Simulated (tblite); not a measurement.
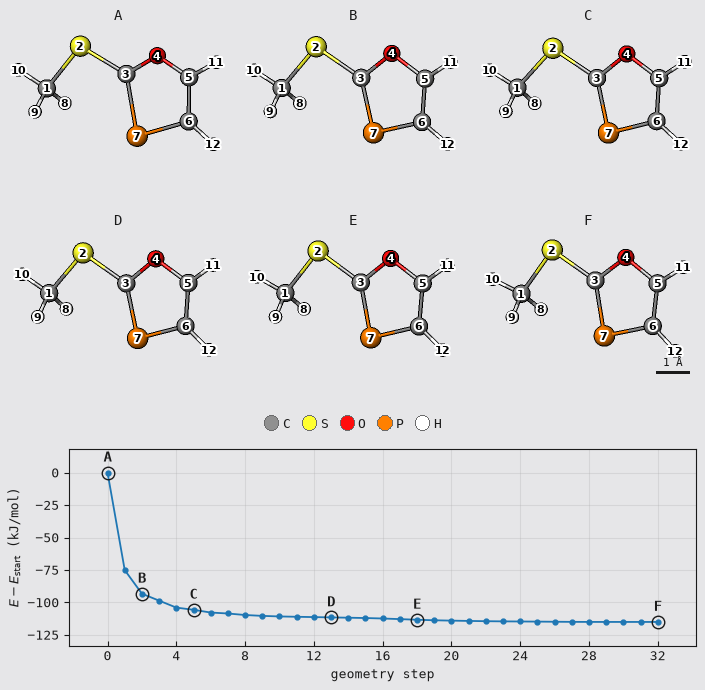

Frames of a relaxation of C4H5OPS, marked on the history of the run. A ball-and-stick model, seen at a tilt.

Theory: GFN2-xTB geometry optimisation, gas phase (tblite). 

**What happens along the run?**

The atom that moves furthest after the best rigid fit is H12 (0.30 Å). Largest moves by element: H 0.30 Å, C 0.21 Å, P 0.19 Å, O 0.11 Å, S 0.08 Å. Among the contacts that change: C3–P7 1.945 → 1.732 Å, C6–P7 1.921 → 1.768 Å, O4–C5 1.267 → 1.339 Å, C3–O4 1.285 → 1.339 Å. Among the angles between lasting bonds that change: C3–O4–C5 121.7° → 110.9°, S2–C3–O4 124.9° → 114.9°, C6–C5–H11 119.5° → 129.2°. Over 32 geometry steps the energy falls by 115.0 kJ/mol. From step 0 to 2: C and P atoms move most (0.12 Å), energy −93.3 kJ/mol. From step 2 to 5: S2 moves most (0.07 Å), energy −12.4 kJ/mol. From step 5 to 13: H10 moves most (0.09 Å), energy −5.85 kJ/mol. From step 13 to 18: H atoms move most (0.10 Å), energy −1.81 kJ/mol. From step 18 to 32: H12 moves most (0.09 Å), energy −1.69 kJ/mol.

```csv
step,"E − E(0), kJ/mol"
0,0.00
1,-75.08
2,-93.27
3,-98.61
4,-103.96
5,-105.67
6,-107.77
7,-108.51
8,-109.67
9,-110.34
10,-110.78
11,-111.04
12,-111.29
13,-111.52
15,-112.00
16,-112.36
17,-112.84
18,-113.33
19,-113.73
20,-114.01
22,-114.44
23,-114.58
24,-114.67
25,-114.76
26,-114.87
27,-114.96
29,-115.01
30,-115.02
31,-115.02
32,-115.02
```
